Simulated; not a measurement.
**Geometry relaxation of CH6BFO (part 1 of 2)**

- system: CH6BFO
- method: RKS PBE0/def2-mTZVP

It belongs to a series of runs on one base structure; here: end point A relaxed. Figures and captions count atoms from 1; the log counts them from 0 in places.

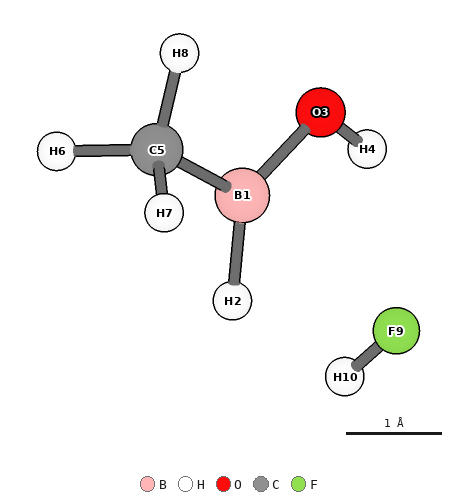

**Figure 1.** The input geometry (ball-and-stick view, seen at a tilt; atoms are numbered from 1 in the order of the input). Bond lengths as drawn: B–C 1.56 Å, B–H 1.20 Å, B–O 1.36 Å, C–H 1.09 to 1.10 Å, F–H 0.93 Å and H–O 0.96 Å.

## Summary

```json
{"quantity": "outcome", "value": "converged"}
{"quantity": "total energy", "value": "−6571.6583 eV"}
{"quantity": "mean-field energy", "value": "−6571.6583 eV"}
{"quantity": "largest force (length of the vector) at the end", "value": "0.020 eV/Å"}
{"quantity": "hardware", "value": "2 threads of Arm Neoverse V2, 24 GiB of memory available, shared host"}
{"quantity": "wall time", "value": "41 s (CPU time 79 s)"}
{"quantity": "peak memory", "value": "0.18 GiB"}
```

## Input
```yaml
crystal:
  periodic: [false, false, false]
  atoms:
    - { symbol: B, position_ang: [-0.069063, -0.291874, -0.132058] }
    - { symbol: H, position_ang: [0.014572, -0.455079, 1.055226] }
    - { symbol: O, position_ang: [1.048589, -0.448442, -0.882205] }
    - { symbol: H, position_ang: [1.843112, -0.617197, -0.36573] }
    - { symbol: C, position_ang: [-1.446926, -0.061988, -0.822949] }
    - { symbol: H, position_ang: [-2.092361, -0.936065, -0.672356] }
    - { symbol: H, position_ang: [-1.982109, 0.784969, -0.38407] }
    - { symbol: H, position_ang: [-1.35623, 0.108506, -1.89782] }
    - { symbol: F, position_ang: [0.257224, 2.015872, 0.848896] }
    - { symbol: H, position_ang: [0.133692, 1.351598, 1.482865] }
basis:
  gaussian: { orbitals: def2-mTZVP }
hamiltonian:
  xc: pbe0
relax:
  f_tol: 0.03
  max_steps: 50
```

Run as:
```bash
dft run input.yaml --threads 2 --pin off --max-ram 3072MiB --backend cpu --events-out ev --progress --plain --runs-dir out
```

## What the program printed
```
The last accepted step is kept in [file] (removed where the run ends without a failure and the disk answers)
Engine: dft, aarch64-unknown-linux-gnu
Functional definition: PBE0
  parameter a = 0.25
  parameter kappa = 0.804
  parameter beta = 0.06672455060314922
  exchange = (1 - a)*pbe_x(kappa = kappa, mu = beta*pi^2/3) + a*exact_x
  correlation = pbe_c(beta = beta)
1001 factors; integrals over basis functions are off by at most 7.1e-4 eV
mean field evaluation 1: about -6562.6531 eV, gradient 7.0e1 eV
mean field evaluation 2: about -6555.9541 eV, gradient 9.2e1 eV
mean field evaluation 4: about -6571.4706 eV, gradient 3.6e0 eV
mean field evaluation 8: about -6571.5420 eV, gradient 2.9e-1 eV
mean field evaluation 16: about -6571.5421 eV, gradient 8.5e-6 eV
mean field -6571.54211634 eV, -241.4997184242 hartree, gradient 8.5e-6 eV, S^2 0.000000; 0 other end points of the search recorded, 0 dependent functions left out
the calculation of the forces begins
reference -6571.54214543 eV, -241.4997194932 hartree; 17, 17 occupied and 82, 82 virtual orbitals, 1001 factors
relax step   1: F+E_penalty+E_count = -6571.54211634 eV  Δ(F+E_penalty+E_count) = +0.000e0 eV  max|allowed force component| = 4.320e-1 eV/Å  Δτ_max = 0.0000 Å  (26 SCF iters, accepted)
these checks for a lower state are left out or cut short: starts, cluster_reference, orbital_swaps, neighbouring_geometries, increment
1001 factors; integrals over basis functions are off by at most 8.1e-4 eV
mean field -6571.58391446 eV, -241.5012544768 hartree, gradient 1.2e-5 eV, S^2 0.000000; 0 other end points of the search recorded, 0 dependent functions left out
[... from here on the field's lines of each further geometry are left out, up to the last ...]
relax step   2: F+E_penalty+E_count = -6571.58391446 eV  Δ(F+E_penalty+E_count) = -4.180e-2 eV  max|allowed force component| = 4.492e-1 eV/Å  Δτ_max = 0.1937 Å  (29 SCF iters, accepted)
relax step   3: F+E_penalty+E_count = -6571.57466916 eV  Δ(F+E_penalty+E_count) = +9.245e-3 eV  max|allowed force component| = 1.706e0 eV/Å  Δτ_max = 0.1958 Å  (29 SCF iters, rejected (line search))
relax step   4: F+E_penalty+E_count = -6571.60026044 eV  Δ(F+E_penalty+E_count) = -1.635e-2 eV  max|allowed force component| = 2.166e-1 eV/Å  Δτ_max = 0.0979 Å  (31 SCF iters, accepted)
relax step   5: F+E_penalty+E_count = -6571.60972294 eV  Δ(F+E_penalty+E_count) = -9.462e-3 eV  max|allowed force component| = 6.008e-1 eV/Å  Δτ_max = 0.0986 Å  (29 SCF iters, accepted)
relax step   6: F+E_penalty+E_count = -6571.62850566 eV  Δ(F+E_penalty+E_count) = -1.878e-2 eV  max|allowed force component| = 2.281e-1 eV/Å  Δτ_max = 0.1500 Å  (29 SCF iters, accepted)
relax step   7: F+E_penalty+E_count = -6571.58892677 eV  Δ(F+E_penalty+E_count) = +3.958e-2 eV  max|allowed force component| = 1.175e0 eV/Å  Δτ_max = 0.1711 Å  (28 SCF iters, rejected (line search))
relax step   8: F+E_penalty+E_count = -6571.63698311 eV  Δ(F+E_penalty+E_count) = -8.477e-3 eV  max|allowed force component| = 3.094e-1 eV/Å  Δτ_max = 0.0835 Å  (29 SCF iters, accepted)
relax step   9: F+E_penalty+E_count = -6571.64435596 eV  Δ(F+E_penalty+E_count) = -7.373e-3 eV  max|allowed force component| = 2.441e-1 eV/Å  Δτ_max = 0.0969 Å  (29 SCF iters, accepted)
relax step  10: F+E_penalty+E_count = -6571.64271889 eV  Δ(F+E_penalty+E_count) = +1.637e-3 eV  max|allowed force component| = 7.414e-1 eV/Å  Δτ_max = 0.1491 Å  (29 SCF iters, rejected (line search))
relax step  11: F+E_penalty+E_count = -6571.64900283 eV  Δ(F+E_penalty+E_count) = -4.647e-3 eV  max|allowed force component| = 1.279e-1 eV/Å  Δτ_max = 0.0746 Å  (29 SCF iters, accepted)
relax step  12: F+E_penalty+E_count = -6571.65159407 eV  Δ(F+E_penalty+E_count) = -2.591e-3 eV  max|allowed force component| = 8.744e-2 eV/Å  Δτ_max = 0.0605 Å  (29 SCF iters, accepted)
relax step  13: F+E_penalty+E_count = -6571.65343511 eV  Δ(F+E_penalty+E_count) = -1.841e-3 eV  max|allowed force component| = 1.650e-1 eV/Å  Δτ_max = 0.1125 Å  (29 SCF iters, accepted)
relax step  14: F+E_penalty+E_count = -6571.53125533 eV  Δ(F+E_penalty+E_count) = +1.222e-1 eV  max|allowed force component| = 1.660e0 eV/Å  Δτ_max = 0.1001 Å  (31 SCF iters, rejected (line search))
relax step  15: F+E_penalty+E_count = -6571.65496182 eV  Δ(F+E_penalty+E_count) = -1.527e-3 eV  max|allowed force component| = 1.528e-1 eV/Å  Δτ_max = 0.0490 Å  (30 SCF iters, accepted)
relax step  16: F+E_penalty+E_count = -6571.65686702 eV  Δ(F+E_penalty+E_count) = -1.905e-3 eV  max|allowed force component| = 1.316e-1 eV/Å  Δτ_max = 0.0561 Å  (29 SCF iters, accepted)
relax step  17: F+E_penalty+E_count = -6571.65230495 eV  Δ(F+E_penalty+E_count) = +4.562e-3 eV  max|allowed force component| = 5.454e-1 eV/Å  Δτ_max = 0.0849 Å  (29 SCF iters, rejected (line search))
relax step  18: F+E_penalty+E_count = -6571.65748891 eV  Δ(F+E_penalty+E_count) = -6.219e-4 eV  max|allowed force component| = 7.570e-2 eV/Å  Δτ_max = 0.0292 Å  (30 SCF iters, accepted)
relax step  19: F+E_penalty+E_count = -6571.65802066 eV  Δ(F+E_penalty+E_count) = -5.317e-4 eV  max|allowed force component| = 4.396e-3 eV/Å  Δτ_max = 0.0258 Å  (30 SCF iters, accepted)
relax step  20: F+E_penalty+E_count = -6571.65762671 eV  Δ(F+E_penalty+E_count) = +3.939e-4 eV  max|allowed force component| = 1.653e-1 eV/Å  Δτ_max = 0.0486 Å  (29 SCF iters, rejected (line search))
relax step  21: F+E_penalty+E_count = -6571.65818214 eV  Δ(F+E_penalty+E_count) = -1.615e-4 eV  max|allowed force component| = 2.692e-2 eV/Å  Δτ_max = 0.0237 Å  (31 SCF iters, accepted)
relax step  22: F+E_penalty+E_count = -6571.65819899 eV  Δ(F+E_penalty+E_count) = -1.685e-5 eV  max|allowed force component| = 4.184e-2 eV/Å  Δτ_max = 0.0356 Å  (30 SCF iters, accepted)
the calculation of the forces begins
reference -6571.65831976 eV, -241.5039888213 hartree; 17, 17 occupied and 82, 82 virtual orbitals, 1001 factors
relax step  23: F+E_penalty+E_count = -6571.65829059 eV  Δ(F+E_penalty+E_count) = -9.160e-5 eV  max|allowed force component| = 1.913e-2 eV/Å  Δτ_max = 0.0088 Å  (23 SCF iters, accepted)
```

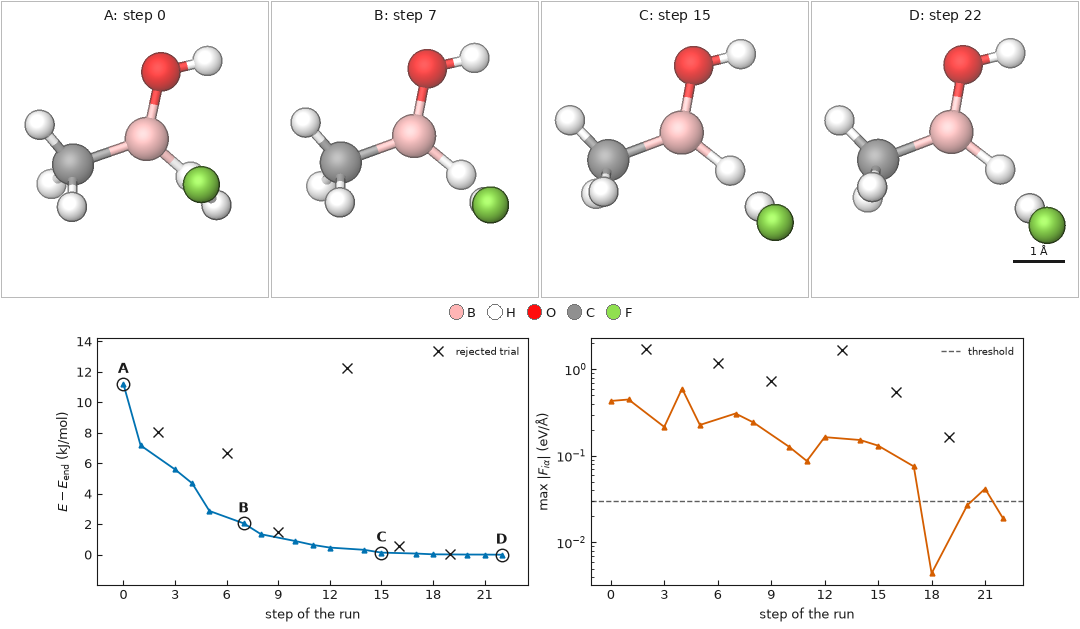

**Figure 2.** Frames of the relaxation (ball-and-stick view, seen at a tilt) above the curves, on which the letters mark them (the first geometry is step 0 here and step 1 in the log).

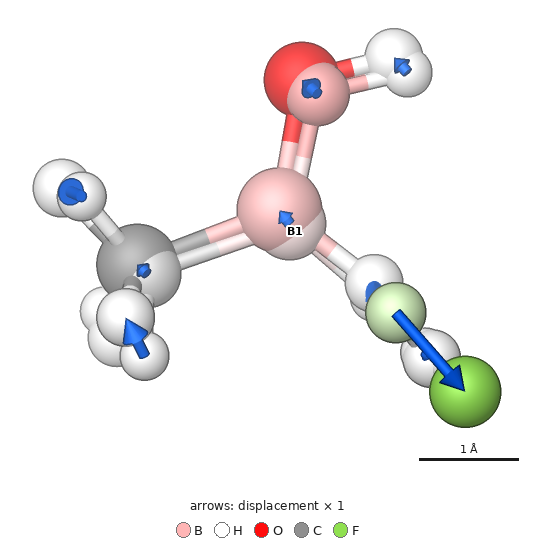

**Figure 3.** Start (faint) and end (solid) with the displacements as blue arrows, at true length (ball-and-stick view, seen at a tilt). The two geometries are laid on each other by the best rigid fit. The atom that moves furthest after the best rigid fit is F9 (1.07 Å). Largest moves by element: F 1.07 Å, H 0.55 Å, O 0.28 Å, B 0.18 Å, C 0.15 Å. Among the contacts that change: B1–H2 1.201 → 1.217 Å, F9–H10 0.927 → 0.933 Å, B1–C5 1.558 → 1.554 Å. The energy falls by 11.2 kJ/mol in 22 geometry steps. Largest force component: 0.43 eV/Å at the start, 0.019 eV/Å at the end. The line search rejected the trial steps at points 2, 6, 9, 13, 16, 19 (counted from 0) and went back. (Atoms are counted from 1 in the order of the input.)

```
1001 factors; integrals over basis functions are off by at most 1.1e-3 eV
mean field -6571.65829059 eV, -241.5039877491 hartree, gradient 1.3e-5 eV, S^2 0.000000; 1 other end points of the search recorded, 0 dependent functions left out
the calculation of the forces begins
reference -6571.65831976 eV, -241.5039888213 hartree; 17, 17 occupied and 82, 82 virtual orbitals, 1001 factors
Total energy: -6571.65831976 eV, -241.5039888213 hartree
Atom 0 at    -0.049063    -0.296970    -0.303984 Å, force     0.014335    -0.008383    -0.006299 eV/Å
Atom 1 at     0.140251    -0.073311     0.876941 Å, force    -0.000000    -0.001112    -0.003024 eV/Å
Atom 2 at     1.012028    -0.684152    -1.045639 Å, force    -0.006356     0.004586     0.014081 eV/Å
Atom 3 at     1.839313    -0.728461    -0.553924 Å, force    -0.002191    -0.000172    -0.005048 eV/Å
Atom 4 at    -1.463342    -0.165090    -0.933524 Å, force    -0.014182     0.005223    -0.001324 eV/Å
Atom 5 at    -2.183717    -0.795305    -0.399019 Å, force     0.007757     0.008569    -0.006921 eV/Å
Atom 6 at    -1.839300     0.859349    -0.825166 Å, force     0.001913    -0.012195    -0.003167 eV/Å
Atom 7 at    -1.488460    -0.430074    -1.992356 Å, force    -0.000465     0.002369     0.011126 eV/Å
Atom 8 at     0.232106     2.319891     1.859236 Å, force    -0.003093    -0.018014    -0.005832 eV/Å
Atom 9 at     0.150685     1.444422     1.547234 Å, force     0.002282     0.019130     0.006408 eV/Å
Dipole moment:     0.091265    -0.469196    -0.106066 e Å
```

## Trajectory as extended XYZ (Å, eV, eV/Å), 21 of the 23 frames kept, from step=1 to step=23
```
10
Properties=species:S:1:pos:R:3:forces:R:3 step=1 energy=-6571.54212
B    -0.0691   -0.2919   -0.1321   -0.0593  -0.2049  -0.4320
H     0.0146   -0.4551    1.0552    0.0249  -0.0563   0.3245
O     1.0486   -0.4484   -0.8822   -0.0019   0.0002   0.0065
H     1.8431   -0.6172   -0.3657    0.0029   0.0005  -0.0034
C    -1.4469   -0.0620   -0.8229   -0.0080   0.0065  -0.0120
H    -2.0924   -0.9361   -0.6724    0.0026  -0.0018  -0.0001
H    -1.9821    0.7850   -0.3841    0.0003   0.0015   0.0059
H    -1.3562    0.1085   -1.8978    0.0027  -0.0047   0.0039
F     0.2572    2.0159    0.8489    0.0653   0.3933  -0.0326
H     0.1337    1.3516    1.4829   -0.0294  -0.1344   0.1394
10
Properties=species:S:1:pos:R:3:forces:R:3 step=2 energy=-6571.58391
B    -0.0762   -0.3424   -0.1502   -0.0131  -0.1295  -0.2363
H     0.0107   -0.5067    1.0468    0.0302   0.0879   0.1116
O     1.0443   -0.4766   -0.9004   -0.0666   0.0149   0.0469
H     1.8398   -0.6438   -0.3848    0.0098  -0.0114   0.0017
C    -1.4520   -0.0846   -0.8357    0.0435  -0.0117  -0.0175
H    -2.1069   -0.9537   -0.6978   -0.0097   0.0071   0.0087
H    -1.9765    0.7616   -0.3815    0.0008  -0.0008   0.0104
H    -1.3603    0.1027   -1.9076   -0.0016  -0.0063   0.0068
F     0.2912    2.1755    0.9531   -0.0893  -0.3994   0.4074
H     0.1364    1.4184    1.4879    0.0960   0.4492  -0.3398
10
Properties=species:S:1:pos:R:3:forces:R:3 step=3 energy=-6571.57467 accepted=F
B    -0.0784   -0.3588   -0.1711    0.0072  -0.0177  -0.1575
H     0.0203   -0.4627    1.0378    0.0279   0.1020   0.0166
O     1.0386   -0.5130   -0.9215   -0.0872  -0.0066   0.0862
H     1.8363   -0.6657   -0.4043    0.0166  -0.0095  -0.0063
C    -1.4559   -0.1029   -0.8519    0.0416  -0.0418  -0.0081
H    -2.1211   -0.9594   -0.6831   -0.0056   0.0272   0.0026
H    -1.9650    0.7619   -0.4142    0.0061  -0.0093   0.0047
H    -1.3720    0.0544   -1.9296   -0.0045  -0.0143   0.0210
F     0.3023    2.2926    1.1097   -0.3067  -1.7065   0.7304
H     0.1454    1.4040    1.4581    0.3045   1.6766  -0.6895
10
Properties=species:S:1:pos:R:3:forces:R:3 step=4 energy=-6571.60026
B    -0.0814   -0.3423   -0.1703    0.0019  -0.0326  -0.0749
H     0.0164   -0.4385    1.0369    0.0069   0.0180   0.0223
O     1.0358   -0.5026   -0.9179   -0.0182  -0.0202   0.0322
H     1.8331   -0.6521   -0.3988   -0.0079   0.0035  -0.0123
C    -1.4592   -0.1032   -0.8558    0.0190   0.0003  -0.0006
H    -2.1159   -0.9667   -0.6937   -0.0040   0.0039  -0.0003
H    -1.9795    0.7533   -0.4156    0.0055  -0.0013   0.0012
H    -1.3729    0.0611   -1.9319   -0.0071  -0.0183   0.0037
F     0.3156    2.2093    1.0417   -0.0386  -0.1470   0.2166
H     0.1584    1.4320    1.5353    0.0426   0.1937  -0.1880
```
